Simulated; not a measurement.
**SnO: geometry relaxation (part 1 of 3)**

The run: geometry relaxation of SnO (F-43m, 2 atoms in the cell). Method and program: DFT, PBE, plane waves, PAW, no spin polarisation.

The structure was built on a prototype by a generator; it need not be a known phase. Figures and captions count atoms from 1; the log counts them from 0 in places.

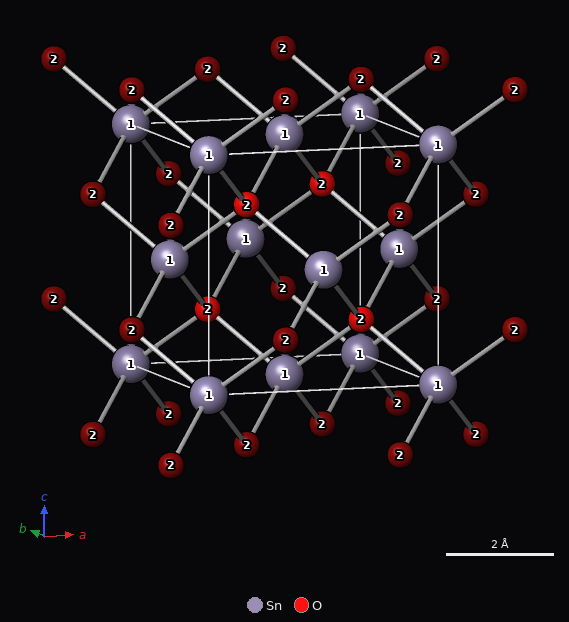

Figure 1. The input geometry (ball-and-stick view of the cell 4 times as large as that of the calculation, set on its symmetry axes, seen slightly off an axis; neighbours outside the cell are drawn fainter; atoms are numbered from 1 in the order of the input). Near neighbours in the crystal (not all of them lie inside the picture): Sn has 4 O at 1.97 Å; O has 4 Sn at 1.97 Å.

## Input
```yaml
crystal:
  lattice:
    - [0.0, 2.2784552067, 2.2784552067]
    - [2.2784552067, 0.0, 2.2784552067]
    - [2.2784552067, 2.2784552067, 0.0]
  atoms:
    - { symbol: Sn, position: [0.0, 0.0, 0.0] }
    - { symbol: O, position: [0.25, 0.25, 0.25] }
kpoints:
  mp_grid: { grid: [12, 12, 12] }
scf:
  occupations: { method: fermi_dirac, width: 0.08 }
  eigensolver: { kind: davidson }
hamiltonian:
  xc: pbe
  pseudopotentials: { kind: paw }
output:
  forces: true
  stress: true
  write_density: true
  write_potential: true
  elf: true
  volumetric_format: npy
relax:
  f_tol: 0.005
  max_steps: 80
  cell: {}
accuracy: low
```

Machine: 1 thread of AMD EPYC (Zen 4), 24 GiB of memory available, shared host.

Run as:
```bash
dft run input.yaml --threads 1 --pin off --max-ram 2048MiB --backend cpu --events-out ev --progress --plain --runs-dir out
```

## The program's output
```
The last accepted step is kept in [file] (removed where the run ends without a failure and the disk answers)
Engine: dft, x86_64-unknown-linux-gnu
Pseudopotentials: kind: paw
Pseudopotential: Sn, paw, valence charge 14, recommended cutoff 420 eV (normal), Sn.paw
Pseudopotential: O, paw, valence charge 6, recommended cutoff 420 eV (normal), O.paw
Functional definition: PBE
  parameter kappa = 0.804
  parameter beta = 0.06672455060314922
  exchange = pbe_x(kappa = kappa, mu = beta*pi^2/3)
  correlation = pbe_c(beta = beta)
Crystal: 2 atoms, lattice volume = 23.657 Å³
Basis set: ecut = 420 eV, 459 PW (Γ), exchange–correlation on 48×48×48 points (8 copies of the dense FFT grid, shifted against one another)
Bands: 14, of which v1, the nominal top of the filled ones, is band 10 counted from 1 (9 counted from 0)
Symmetry: 24 space group operations
Space group: F-43m (ITA 216), of the structure as read, at distance tolerance 2.9e-5 Å
k-points: 72 of 1728 (time reversal used)
Non-local potential: Sn, projectors of the file, l = 0: 2, l = 1: 2, l = 2: 2, l = 3: 2
Non-local potential: O, projectors of the file, l = 0: 2, l = 1: 2, l = 2: 1
PAW form: soft (Blöchl's): semilocal exchange-correlation on the pseudo side does not see the compensation charge
PAW one-centre angular grid: Sn, 590 points (default); XC on 64 Gauss nodes
PAW one-centre angular grid: O, 110 points (default); XC on 64 Gauss nodes
Initial density: superposition of atomic densities (neutral atoms: chi_scale 0, normalization atom), corrected by the library's trained network
Initial wavefunctions: pseudopotential atomic-orbital guess
Functional: x = pbe(κ = 0.804, μ = 0.2195149727645171), c = pbe(β = 0.06672455060314922)
SCF iter   1: F=—  HF=-6587.509403 eV  |F-HF|=—  |Δ(HF+E_count)|=         —  Δρ=1.16e-2  dr2=3.34e-2  ethr=1.77e-3  ⟨swp⟩=8.5  Hψ=4847  notcnv=0
preconditioner: auto → none  [insulator: Δε(μ)=0.448 eV  Ē_g=22.516 eV  σ=0.080 eV  W_gap=0.88  n_scr=8 (ndim 8)  ℏωp=34.1 eV  f_vac=0.000  D(μ)=0.11/eV (n_scr^D=0)  ε∞_Penn≈3.3]
SCF iter   2: F=—  HF=-6587.504860 eV  |F-HF|=—  |Δ(HF+E_count)|=   4.54e-3  Δρ=4.55e-3  dr2=5.27e-3  ethr=1.67e-4  ⟨swp⟩=3.1  Hψ=2111  notcnv=0  defer=32
iter 3 solved again at ethr=3.13e-7 eV; its pass at ethr=2.64e-5 eV (dr2=6.25e-5 eV) is discarded
SCF iter   3: F=—  HF=-6587.504449 eV  |F-HF|=—  |Δ(HF+E_count)|=   4.11e-4  Δρ=6.51e-4  dr2=5.05e-5  ethr=3.13e-7  ⟨swp⟩=4.2  Hψ=4944  notcnv=0
eigensolver tolerance schedule: the retry pair's looser diagonalisation over-reported the residual by 0.24 of it (diagonalisation noise at 0.24 of the residual, at the tolerance the schedule requests for it); recorded, not acted on — ethr = c·dr2/N_el stays at c = 1.0e-1
SCF iter   4: F=—  HF=-6587.504402 eV  |F-HF|=—  |Δ(HF+E_count)|=   4.69e-5  Δρ=1.29e-4  dr2=2.69e-6  ethr=2.52e-7  ⟨swp⟩=3.0  Hψ=2175  notcnv=0
SCF iter   5: F=—  HF=-6587.504402 eV  |F-HF|=—  |Δ(HF+E_count)|=   3.40e-7  Δρ=3.35e-5  dr2=1.34e-7  ethr=1.35e-8  ⟨swp⟩=3.9  Hψ=2577  notcnv=0  defer=1
SCF iter   6: F=-6587.504402 eV  HF=-6587.504402 eV  |F-HF|=5.13e-10  |Δ(HF+E_count)|=   5.99e-8  Δρ=2.93e-6  dr2=1.32e-9  ethr=6.68e-10  ⟨swp⟩=3.3  Hψ=1911  notcnv=0  defer=1
SCF 1 converged in 6 iterations: F = -6587.504402 eV  dr2 = 1.32e-9
  Residual-converged pass: ⟨swp⟩=6.3  Hψ=4286  notcnv=0  max |occ|·‖R‖ = 9.8e-9 eV (tolerance 1.0e-8 eV)  dr2=1.38e-9  dr2_onsite=2.10e-10  max |Δocc| = 3.1e-8
  greatest PAW one-centre occupation: 0.994 electrons in one spin orbital (limit 2), on the Sn atom at site 0 (counted from 0), in its partial waves of l = 2
relax step   1: F+E_penalty+E_count = -6587.50440214 eV  Δ(F+E_penalty+E_count) = +0.000e0 eV  max|allowed force component| = 4.441e-16 eV/Å  Δτ_max = 0.0000 Å  P = +97.806 GPa  Ω = 23.657 Å³  (6 SCF iters, dr2 threshold 1.00e-7 eV, accepted)
Crystal: 2 atoms, lattice volume = 27.288 Å³
Basis set: ecut = 420 eV, 531 PW (Γ), exchange–correlation on 48×48×48 points (8 copies of the dense FFT grid, shifted against one another)
Initial density: handed on by an earlier stage of this run
Initial wavefunctions: those handed on with the density
iter 1 solved again at ethr=8.33e-4 eV; its pass at ethr=1.00e-1 eV (dr2=1.67e-1 eV) is discarded
SCF iter   1: F=—  HF=-6589.165514 eV  |F-HF|=—  |Δ(HF+E_count)|=         —  Δρ=2.88e-2  dr2=1.59e-1  ethr=8.33e-4  ⟨swp⟩=5.0  Hψ=5379  notcnv=0
preconditioner: auto → none  [metal: Δε(μ)=0.155 eV  Ē_g=21.349 eV  σ=0.080 eV  W_gap=0.45  n_scr=8 (ndim 8)  ℏωp=31.8 eV  f_vac=0.001  D(μ)=0.27/eV (n_scr^D=0)]
SCF iter   2: F=—  HF=-6589.133345 eV  |F-HF|=—  |Δ(HF+E_count)|=   3.22e-2  Δρ=1.04e-2  dr2=2.30e-2  ethr=7.96e-4  ⟨swp⟩=2.1  Hψ=2021  notcnv=0
iter 3 solved again at ethr=9.46e-7 eV; its pass at ethr=1.15e-4 eV (dr2=1.89e-4 eV) is discarded
SCF iter   3: F=—  HF=-6589.130679 eV  |F-HF|=—  |Δ(HF+E_count)|=   2.67e-3  Δρ=1.30e-3  dr2=1.98e-4  ethr=9.46e-7  ⟨swp⟩=4.0  Hψ=4699  notcnv=0
SCF iter   4: F=—  HF=-6589.130719 eV  |F-HF|=—  |Δ(HF+E_count)|=   3.95e-5  Δρ=2.41e-4  dr2=1.48e-5  ethr=9.46e-7  ⟨swp⟩=2.8  Hψ=1876  notcnv=0
SCF iter   5: F=—  HF=-6589.130714 eV  |F-HF|=—  |Δ(HF+E_count)|=   4.41e-6  Δρ=5.65e-5  dr2=7.30e-7  ethr=7.40e-8  ⟨swp⟩=3.1  Hψ=2396  notcnv=0
SCF iter   6: F=-6589.130714 eV  HF=-6589.130714 eV  |F-HF|=9.32e-9  |Δ(HF+E_count)|=   9.18e-8  Δρ=1.13e-5  dr2=2.57e-8  ethr=3.65e-9  ⟨swp⟩=3.1  Hψ=2053  notcnv=0
SCF 2 converged in 6 iterations: F = -6589.130714 eV  dr2 = 2.57e-8
  Residual-converged pass: ⟨swp⟩=6.9  Hψ=4508  notcnv=0  max |occ|·‖R‖ = 9.8e-9 eV (tolerance 1.0e-8 eV)  dr2=2.44e-8  dr2_onsite=4.00e-9  max |Δocc| = 4.7e-9
  greatest PAW one-centre occupation: 0.993 electrons in one spin orbital (limit 2), on the Sn atom at site 0 (counted from 0), in its partial waves of l = 2
relax step   2: F+E_penalty+E_count = -6589.13071429 eV  Δ(F+E_penalty+E_count) = -1.626e0 eV  max|allowed force component| = 1.573e-16 eV/Å  Δτ_max = 0.0000 Å  P = +51.817 GPa  Ω = 27.288 Å³  energy of the carried Pulay correction = -1.516e-2 eV  (6 SCF iters, dr2 threshold 2.00e-7 eV, accepted)
Crystal: 2 atoms, lattice volume = 31.262 Å³
Basis set: ecut = 420 eV, 609 PW (Γ), exchange–correlation on 48×48×48 points (8 copies of the dense FFT grid, shifted against one another)
iter 1 solved again at ethr=4.19e-4 eV; its pass at ethr=1.00e-1 eV (dr2=8.37e-2 eV) is discarded
SCF iter   1: F=—  HF=-6590.035193 eV  |F-HF|=—  |Δ(HF+E_count)|=         —  Δρ=1.92e-2  dr2=7.77e-2  ethr=4.19e-4  ⟨swp⟩=5.4  Hψ=5660  notcnv=0
preconditioner: auto → Kerker (q_TF=auto, 2.533 Å⁻¹)  [metal: Δε(μ)=0.139 eV  Ē_g=20.408 eV  σ=0.080 eV  W_gap=0.40  n_scr=14 (ndim 8)  ℏωp=29.7 eV  f_vac=0.010  D(μ)=0.45/eV (n_scr^D=0)]
SCF iter   2: F=—  HF=-6590.023517 eV  |F-HF|=—  |Δ(HF+E_count)|=   1.17e-2  Δρ=9.72e-3  dr2=2.26e-2  ethr=3.88e-4  ⟨swp⟩=2.0  Hψ=1929  notcnv=0
iter 3 solved again at ethr=1.02e-5 eV; its pass at ethr=1.13e-4 eV (dr2=2.03e-3 eV) is discarded
SCF iter   3: F=—  HF=-6590.020869 eV  |F-HF|=—  |Δ(HF+E_count)|=   2.65e-3  Δρ=2.16e-3  dr2=2.04e-3  ethr=1.02e-5  ⟨swp⟩=2.7  Hψ=3807  notcnv=0
SCF iter   4: F=—  HF=-6590.020994 eV  |F-HF|=—  |Δ(HF+E_count)|=   1.25e-4  Δρ=4.93e-4  dr2=8.21e-5  ethr=1.02e-5  ⟨swp⟩=2.0  Hψ=1753  notcnv=0
SCF iter   5: F=—  HF=-6590.021022 eV  |F-HF|=—  |Δ(HF+E_count)|=   2.79e-5  Δρ=1.55e-4  dr2=6.37e-6  ethr=4.11e-7  ⟨swp⟩=4.0  Hψ=2225  notcnv=0
SCF iter   6: F=—  HF=-6590.021027 eV  |F-HF|=—  |Δ(HF+E_count)|=   5.06e-6  Δρ=5.58e-5  dr2=1.31e-6  ethr=3.18e-8  ⟨swp⟩=3.1  Hψ=2330  notcnv=0
SCF iter   7: F=—  HF=-6590.021027 eV  |F-HF|=—  |Δ(HF+E_count)|=   4.90e-7  Δρ=2.02e-5  dr2=2.15e-7  ethr=6.54e-9  ⟨swp⟩=3.3  Hψ=2331  notcnv=0
SCF iter   8: F=-6590.021028 eV  HF=-6590.021028 eV  |F-HF|=5.78e-9  |Δ(HF+E_count)|=   1.38e-7  Δρ=6.49e-6  dr2=1.00e-8  ethr=1.07e-9  ⟨swp⟩=3.1  Hψ=2042  notcnv=0
SCF 3 converged in 8 iterations: F = -6590.021028 eV  dr2 = 1.00e-8
  Residual-converged pass: ⟨swp⟩=6.0  Hψ=4186  notcnv=0  max |occ|·‖R‖ = 9.8e-9 eV (tolerance 1.0e-8 eV)  dr2=9.76e-9  dr2_onsite=1.90e-9  max |Δocc| = 1.2e-8
relax step   3: F+E_penalty+E_count = -6590.02102757 eV  Δ(F+E_penalty+E_count) = -8.903e-1 eV  max|allowed force component| = 6.661e-16 eV/Å  Δτ_max = 0.0000 Å  P = +23.560 GPa  Ω = 31.262 Å³  energy of the carried Pulay correction = -2.948e-2 eV  (8 SCF iters, dr2 threshold 2.00e-7 eV, accepted)
Crystal: 2 atoms, lattice volume = 35.565 Å³
Basis set: ecut = 420 eV, 725 PW (Γ), exchange–correlation on 48×48×48 points (8 copies of the dense FFT grid, shifted against one another)
iter 1 solved again at ethr=2.47e-4 eV; its pass at ethr=1.00e-1 eV (dr2=4.93e-2 eV) is discarded
SCF iter   1: F=—  HF=-6590.362097 eV  |F-HF|=—  |Δ(HF+E_count)|=         —  Δρ=1.32e-2  dr2=3.59e-2  ethr=2.47e-4  ⟨swp⟩=5.4  Hψ=5846  notcnv=0
preconditioner: auto → Kerker (q_TF=auto, 2.479 Å⁻¹)  [metal: Δε(μ)=0.033 eV  Ē_g=19.623 eV  σ=0.080 eV  W_gap=0.10  n_scr=14 (ndim 8)  ℏωp=27.8 eV  f_vac=0.022  D(μ)=0.54/eV (n_scr^D=0)]
SCF iter   2: F=—  HF=-6590.357141 eV  |F-HF|=—  |Δ(HF+E_count)|=   4.96e-3  Δρ=5.00e-3  dr2=1.04e-2  ethr=1.80e-4  ⟨swp⟩=3.0  Hψ=2183  notcnv=0  defer=1
SCF iter   3: F=—  HF=-6590.356598 eV  |F-HF|=—  |Δ(HF+E_count)|=   5.43e-4  Δρ=3.06e-3  dr2=3.76e-3  ethr=5.21e-5  ⟨swp⟩=2.0  Hψ=1746  notcnv=0  defer=1
SCF iter   4: F=—  HF=-6590.356643 eV  |F-HF|=—  |Δ(HF+E_count)|=   4.47e-5  Δρ=1.27e-3  dr2=7.36e-4  ethr=1.88e-5  ⟨swp⟩=2.0  Hψ=1747  notcnv=0  defer=1
iter 5 solved again at ethr=1.66e-7 eV; its pass at ethr=3.68e-6 eV (dr2=3.32e-5 eV) is discarded
SCF iter   5: F=—  HF=-6590.356807 eV  |F-HF|=—  |Δ(HF+E_count)|=   1.64e-4  Δρ=2.60e-4  dr2=3.33e-5  ethr=1.66e-7  ⟨swp⟩=3.8  Hψ=3966  notcnv=0
SCF iter   6: F=—  HF=-6590.356844 eV  |F-HF|=—  |Δ(HF+E_count)|=   3.76e-5  Δρ=6.02e-5  dr2=1.52e-6  ethr=1.66e-7  ⟨swp⟩=3.0  Hψ=1868  notcnv=0
SCF iter   7: F=—  HF=-6590.356847 eV  |F-HF|=—  |Δ(HF+E_count)|=   2.63e-6  Δρ=3.24e-5  dr2=3.38e-7  ethr=7.58e-9  ⟨swp⟩=3.9  Hψ=2189  notcnv=0
SCF iter   8: F=-6590.356847 eV  HF=-6590.356847 eV  |F-HF|=9.00e-9  |Δ(HF+E_count)|=   1.19e-7  Δρ=7.21e-6  dr2=2.93e-8  ethr=1.69e-9  ⟨swp⟩=3.0  Hψ=2323  notcnv=0
SCF 4 converged in 8 iterations: F = -6590.356847 eV  dr2 = 2.93e-8
  Residual-converged pass: ⟨swp⟩=6.2  Hψ=4246  notcnv=0  max |occ|·‖R‖ = 9.8e-9 eV (tolerance 1.0e-8 eV)  dr2=3.01e-8  dr2_onsite=4.10e-9  max |Δocc| = 5.6e-9
relax step   4: F+E_penalty+E_count = -6590.35684716 eV  Δ(F+E_penalty+E_count) = -3.358e-1 eV  max|allowed force component| = 4.811e-16 eV/Å  Δτ_max = 0.0000 Å  P = +3.650 GPa  Ω = 35.565 Å³  energy of the carried Pulay correction = -4.286e-2 eV  (8 SCF iters, dr2 threshold 2.00e-7 eV, accepted)
Crystal: 2 atoms, lattice volume = 36.485 Å³
iter 1 solved again at ethr=1.46e-5 eV; its pass at ethr=1.00e-1 eV (dr2=2.92e-3 eV) is discarded
SCF iter   1: F=—  HF=-6590.365163 eV  |F-HF|=—  |Δ(HF+E_count)|=         —  Δρ=2.28e-3  dr2=9.30e-4  ethr=1.46e-5  ⟨swp⟩=5.3  Hψ=6205  notcnv=0
preconditioner: auto → Kerker (q_TF=auto, 2.468 Å⁻¹)  [metal: Δε(μ)=0.051 eV  Ē_g=19.497 eV  σ=0.080 eV  W_gap=0.16  n_scr=14 (ndim 8)  ℏωp=27.5 eV  f_vac=0.018  D(μ)=0.49/eV (n_scr^D=0)]
SCF iter   2: F=—  HF=-6590.365033 eV  |F-HF|=—  |Δ(HF+E_count)|=   1.30e-4  Δρ=8.58e-4  dr2=2.95e-4  ethr=4.65e-6  ⟨swp⟩=3.0  Hψ=2021  notcnv=0
SCF iter   3: F=—  HF=-6590.365013 eV  |F-HF|=—  |Δ(HF+E_count)|=   1.96e-5  Δρ=5.11e-4  dr2=9.52e-5  ethr=1.47e-6  ⟨swp⟩=2.0  Hψ=1742  notcnv=0
SCF iter   4: F=—  HF=-6590.365034 eV  |F-HF|=—  |Δ(HF+E_count)|=   2.13e-5  Δρ=2.89e-4  dr2=2.95e-5  ethr=4.76e-7  ⟨swp⟩=2.0  Hψ=1742  notcnv=0
iter 5 solved again at ethr=1.18e-8 eV; its pass at ethr=1.47e-7 eV (dr2=2.36e-6 eV) is discarded
SCF iter   5: F=—  HF=-6590.365038 eV  |F-HF|=—  |Δ(HF+E_count)|=   4.12e-6  Δρ=6.75e-5  dr2=2.33e-6  ethr=1.18e-8  ⟨swp⟩=3.7  Hψ=3890  notcnv=0
iter 6 closing phase opened: the close's accurate solve read dr2=2.00e-7 eV against 2.00e-7 eV; the close is withheld, and while its budget lasts the loop goes on, solving accurately
SCF iter   6: F=-6590.365039 eV  HF=-6590.365039 eV  |F-HF|=1.40e-7  |Δ(HF+E_count)|=   8.64e-7  Δρ=2.29e-5  dr2=1.86e-7  ethr=1.16e-8  ⟨swp⟩=3.0  Hψ=6595  notcnv=0
SCF iter   7: F=—  HF=-6590.365039 eV  |F-HF|=—  |Δ(HF+E_count)|=   1.25e-8  Δρ=2.46e-5  dr2=2.00e-7  ethr=1.00e-12  ⟨swp⟩=1.0  Hψ=1008  notcnv=0
SCF iter   8: F=-6590.365040 eV  HF=-6590.365040 eV  |F-HF|=2.73e-8  |Δ(HF+E_count)|=   2.10e-7  Δρ=1.27e-5  dr2=3.83e-8  ethr=1.00e-12  ⟨swp⟩=6.7  Hψ=4696  notcnv=0
SCF 5 converged in 8 iterations: F = -6590.365040 eV  dr2 = 3.83e-8
  Residual-converged pass: the last iteration was solved by the pass's rule, and is the pass (adopted: true)  max |occ|·‖R‖ = 9.4e-9 eV (tolerance 1.0e-8 eV)  dr2=3.83e-8  dr2_onsite=7.59e-9
relax step   5: F+E_penalty+E_count = -6590.36503951 eV  Δ(F+E_penalty+E_count) = -8.192e-3 eV  max|allowed force component| = 6.661e-16 eV/Å  Δτ_max = 0.0000 Å  P = +0.148 GPa  Ω = 36.485 Å³  energy of the carried Pulay correction = -4.548e-2 eV  (8 SCF iters, dr2 threshold 2.00e-7 eV, accepted)
Crystal: 2 atoms, lattice volume = 36.525 Å³
iter 1 solved again at ethr=8.24e-7 eV; its pass at ethr=1.00e-1 eV (dr2=1.65e-4 eV) is discarded
```

Run time: the run behind this (2 atoms in its input) took 22 s (wall time) on one thread of AMD EPYC 9B14 (Zen 4). The machine was shared, so the time is rough. The program was a development build.
